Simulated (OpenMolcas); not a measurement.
**Excited-state calculation, with input and output: BaO (part 1 of 2)**

System: BaO.
Method: CASSCF/ANO-RCC-VDZ, DKH2 (OpenMolcas 26.06).

The geometry comes from this level: GFN2-xTB.

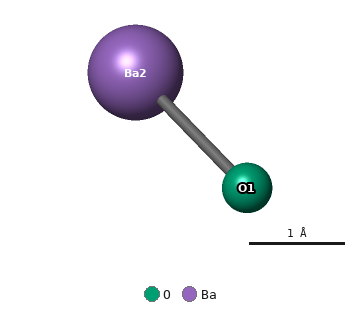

The input geometry (ball-and-stick view, seen at an oblique angle; atoms are numbered from 1 in the order of the input). Sticks mark near contacts.

**Input**
```
&GATEWAY
  Coord = geom.xyz
  Basis = ANO-RCC-VDZ
  Group = NoSym

&SEWARD

&RASSCF
  FileOrb = $CurrDir/step1.ScfOrb
  Spin = 1
  Nactel = 4 0 0
  Inactive = 30
  Ras2 = 4
  CIRoot = 3 3 1
  OrbListing = Nothing
  OrbAppear = Compact
```

**File geom.xyz**
```
2

O      0.000000     0.000000     0.000000
Ba     0.000000     0.000000     2.100710
```

Hardware: 1 thread of Arm Neoverse V1, 24 GiB of memory available, shared host.

Launch command:
```bash
export MOLCAS_MEM=1860
pymolcas step2.input > step2.log
```

**Log**
```
--- Start Module: gateway ---

                                              &GATEWAY

                       available to each process: 1.9 GB of memory, 1 thread

++    Symmetry information:
      ---------------------

                    Character Table for C1

                             E
                    a        1  x, y, xy, Rz, z, xz, Ry, yz, Rx, I
--

++    Basis set information:
      ----------------------

      Basis set label: O.ANO-RCC...3S2P.

      Electronic valence basis set:
      ------------------
      Associated Effective Charge   8.000000 au
      Associated Actual Charge      8.000000 au
      Nuclear Model: Point charge

      Shell  nPrim  nBasis  Cartesian Spherical Contaminant
         s      14       3        X
         p       9       2        X

      Basis set label: BA.ANO-RCC...7S6P2D.

      Electronic valence basis set:
      ------------------
      Associated Effective Charge  56.000000 au
      Associated Actual Charge     56.000000 au
      Nuclear Model: Point charge

      Shell  nPrim  nBasis  Cartesian Spherical Contaminant
         s      26       7        X
         p      22       6        X
         d      15       2                 X
--

++    Molecular structure info:
      -------------------------

                    ************************************************
                    **** Cartesian Coordinates / bohr, angstrom ****
                    ************************************************

     Center  Label                x              y              z                     x              y              z
        1      O1               0.000000       0.000000       0.000000              0.000000       0.000000       0.000000
        2      BA2              0.000000       0.000000       3.969767              0.000000       0.000000       2.100710
--

            Nuclear Potential Energy            112.85298319 au

--- Stop Module: gateway /rc=_RC_ALL_IS_WELL_ ---

--- Start Module: seward ---

                                              &SEWARD

                       available to each process: 1.9 GB of memory, 1 thread

               SEWARD will generate:
                  Multipole Moment integrals up to order  2
                  Kinetic Energy integrals
                  Nuclear Attraction integrals (point charge)
                  One-Electron Hamiltonian integrals
                  Velocity integrals
                  Relativistic Douglas-Kroll-Hess integrals:
                    - Parametrization         : EXP
                    - DKH order of Hamiltonian: 2
                    - DKH order of Properties : 0
                         - multipole moment operators
                         - electric potential operators
                         - contact operators
                  Orbital angular momentum around (  0.0000   0.0000   3.5572 )
                  Velocity quadrupole around (  0.0000   0.0000   3.5572 )
                  Atomic mean-field integrals
                  Two-Electron Repulsion integrals

                   Integrals are discarded if absolute value <: 1.00E-14
                   Integral cutoff threshold is set to       <: 1.00E-16

            Nuclear Potential Energy            112.85298319 au

      Basis set specifications :
      Symmetry species         a
      Basis functions           44

--- Stop Module: seward /rc=_RC_ALL_IS_WELL_ ---
--- Module seward spent 3 seconds ---

--- Start Module: rasscf ---

                                              &RASSCF

                       available to each process: 1.9 GB of memory, 1 thread

      Header of the ONEINT file:
      --------------------------

      OrdInt status: non-squared

      Cartesian coordinates in angstrom:
      -----------------------------------------------------
      No.  Label        X            Y            Z
      -----------------------------------------------------
       1   O1         0.00000000   0.00000000   0.00000000
       2   BA2        0.00000000   0.00000000   2.10071000
      -----------------------------------------------------
      Nuclear repulsion energy =  112.85298319

++    Wave function specifications:
      -----------------------------

      Number of closed shell electrons          60
      Number of electrons in active shells       4
      Max number of holes in RAS1 space          0
      Max nr of electrons in RAS3 space          0
      Number of inactive orbitals               30
      Number of active orbitals                  4
      Number of secondary orbitals              10
      Spin quantum number                      0.0
      State symmetry                             1
--

++    Orbital specifications:
      -----------------------

      Symmetry species                           1
                                                 a
      Frozen orbitals                            0
      Inactive orbitals                         30
      Active orbitals                            4
      RAS1 orbitals                              0
      RAS2 orbitals                              4
      RAS3 orbitals                              0
      Secondary orbitals                        10
      Deleted orbitals                           0
      Number of basis functions                 44
--

++    CI expansion specifications:
      ----------------------------

      Number of CSFs                            20
      Number of spin combinations               21
      Number of determinants                    36
      Number of root(s) required                 3
      Root chosen for geometry opt.              3
      CI roots used                              1     2     3
      weights                                0.333 0.333 0.333
      highest root included in the CI            3
      max. size of the explicit Hamiltonian     20
--

++    Optimization specifications:
      ----------------------------

      RASSCF algorithm: Conventional
      Maximum number of macro iterations       200
      Maximum number of SX iterations          100
      Threshold for RASSCF energy            1.000E-08
      Threshold for max MO rotation          1.000E-01
      Threshold for max BLB element          1.000E-04
      Level shift parameter                  5.000E-01
      Make Quasi-Newton update
--

      The MO-coefficients are taken from the file:
      step1.ScfOrb
      Title: SCF orbitals

      Total molecular charge    0.00

      ************************************************************************************************************************
      *                                            Wave function control section                                             *
      ************************************************************************************************************************

                                         RASSCF iterations: Energy and convergence statistics
                                         ----------------------------------------------------

          iter iter root      energy       change     param      element    value   shift minimum  type update hh:mm:ss
 Nr of preliminary CI iterations:   1
      Total energies have been shifted. Add                -8000.00 au
        1   1   53    0  -203.91752825    0.00E+00   1.15E-01*  32  43 1  1.23E-01*  0.47   0.00    SX    NO    0:00:00
        2   1    8    0  -203.96066014   -4.31E-02*  5.71E-02   26  44 1  5.60E-02*  0.47   0.00    SX    NO    0:00:00
        3   1   11    0  -203.96816265   -7.50E-03*  3.53E-02   33  36 1  1.94E-02*  0.47   0.00    SX    NO    0:00:00
        4   1    7    0  -203.96995670   -1.79E-03*  2.21E-02   33  36 1  1.14E-02*  0.46   0.00    SX    NO    0:00:00
        5   1    7    0  -203.97057633   -6.20E-04*  3.09E-02   33  36 1  7.56E-03*  0.46   2.50    LS   YES    0:00:00
        6   1    7    0  -203.97097003   -3.94E-04*  1.67E-02   32  36 1  6.51E-03*  0.46   1.20    QN   YES    0:00:00
        7   1    7    0  -203.97115963   -1.90E-04*  1.90E-02   32  36 1  5.55E-03*  0.46   2.19    LS   YES    0:00:00
        8   1    7    0  -203.97123883   -7.92E-05* -1.02E-02   32  43 1 -6.85E-03*  0.46   1.04    QN   YES    0:00:00
        9   1    7    0  -203.97134388   -1.05E-04* -7.14E-03   32  43 1 -3.32E-03*  0.46   1.71    LS   YES    0:00:00
       10   1    6    0  -203.97136608   -2.22E-05*  1.59E-03   30  41 1 -2.89E-03*  0.46   1.02    QN   YES    0:00:00
       11   1    6    0  -203.97137482   -8.74E-06*  8.43E-04   30  41 1 -9.50E-04*  0.46   1.53    LS   YES    0:00:00
       12   1    6    0  -203.97137601   -1.19E-06*  1.36E-03   26  44 1  6.31E-04*  0.46   1.00    QN   YES    0:00:00
       13   1    5    0  -203.97137718   -1.18E-06*  4.76E-04   31  42 1  1.88E-04*  0.46   1.39    QN   YES    0:00:00
       14   1    5    0  -203.97137741   -2.22E-07* -4.54E-04   29  36 1 -5.22E-05   0.46   1.39    QN   YES    0:00:00
       15   1    5    0  -203.97137751   -1.00E-07* -1.07E-03   26  44 1 -7.25E-05   0.46   2.27    QN   YES    0:00:00
       16   1    5    0  -203.97137765   -1.48E-07*  1.58E-03   31  42 1 -1.15E-04*  0.46   1.83    QN   YES    0:00:00
       17   1    5    0  -203.97137782   -1.66E-07*  3.05E-03   31  42 1 -1.54E-04*  0.46   2.23    QN   YES    0:00:00
       18   1    6    0  -203.97137809   -2.70E-07*  4.64E-03   31  42 1 -1.51E-04*  0.46   2.04    QN   YES    0:00:00
       19   1    6    0  -203.97137846   -3.72E-07*  7.45E-03   32  37 1 -1.55E-04*  0.46   2.17    QN   YES    0:00:00
       20   1    6    0  -203.97137903   -5.72E-07* -1.25E-02   32  37 1 -2.35E-04*  0.46   2.23    QN   YES    0:00:00
       21   1    6    0  -203.97137999   -9.54E-07* -2.26E-02   32  37 1 -3.02E-04*  0.46   2.32    QN   YES    0:00:00
       22   1    6    0  -203.97138169   -1.70E-06* -3.65E-02   31  42 1  4.90E-04*  0.46   2.22    QN   YES    0:00:00
       23   1    6    0  -203.97138436   -2.67E-06* -4.32E-02   31  42 1  7.00E-04*  0.46   2.02    QN   YES    0:00:00
       24   1    6    0  -203.97138744   -3.08E-06* -3.03E-02   31  42 1  7.08E-04*  0.46   1.82    QN   YES    0:00:00
       25   1    6    0  -203.97138965   -2.21E-06* -1.60E-02   31  42 1  4.30E-04*  0.46   1.55    LS   YES    0:00:00
       26   1    6    0  -203.97138996   -3.10E-07* -9.06E-03   31  42 1  2.89E-04*  0.46   1.03    QN   YES    0:00:00
       27   1    5    0  -203.97139033   -3.73E-07* -5.38E-03   31  42 1  1.02E-04*  0.46   1.60    LS   YES    0:00:00
       28   1    5    0  -203.97139039   -6.14E-08*  9.76E-04   30  35 1  6.22E-05   0.46   1.02    QN   YES    0:00:00
       29   1    4    0  -203.97139040   -1.22E-08*  1.20E-03   30  35 1  4.05E-05   0.46   1.96    QN   YES    0:00:00
       30   1    4    0  -203.97139041   -4.81E-09  -2.76E-05   30  35 1  1.25E-05   0.46   1.09    QN   YES    0:00:00
      Convergence after 30 iterations
       31   1    4    0  -203.97139041   -3.04E-10  -2.76E-05   30  35 1  6.04E-06   0.46   1.09    QN   YES    0:00:00

      ************************************************************************************************************************
                                                      Wave function printout:
                       occupation of active orbitals, and spin coupling of open shells (u,d: Spin up or down)
      ************************************************************************************************************************

      Note: transformation to natural orbitals
      has been made, which may change the order of the CSFs.

      printout of CI-coefficients larger than  0.05 for root  1
      energy=   -8204.007018
      conf/sym  1111     Coeff  Weight
             1  2200   0.28456 0.08097
             2  2ud0   0.94736 0.89749
             6  2020  -0.14203 0.02017

      printout of CI-coefficients larger than  0.05 for root  2
      energy=   -8203.975580
      conf/sym  1111     Coeff  Weight
             4  u2d0  -0.99537 0.99077
             9  ud20   0.09556 0.00913

      printout of CI-coefficients larger than  0.05 for root  3
      energy=   -8203.931573
      conf/sym  1111     Coeff  Weight
             3  2u0d   0.99529 0.99060
             7  20ud  -0.09641 0.00929

      Natural orbitals and occupation numbers for root  1
      sym 1:   1.998768   1.200883   0.799151   0.001198

      Natural orbitals and occupation numbers for root  2
      sym 1:   1.000029   1.999938   0.999997   0.000036

      Natural orbitals and occupation numbers for root  3
      sym 1:   1.999965   1.000015   0.000022   0.999998

      ************************************************************************************************************************
      *                                                    Final results                                                     *
      ************************************************************************************************************************
```

The OpenMolcas run behind this (2 atoms in its input) took 6.3 s of wall time on one thread of Arm Neoverse V1. The machine was shared with other jobs, which can slow a run.
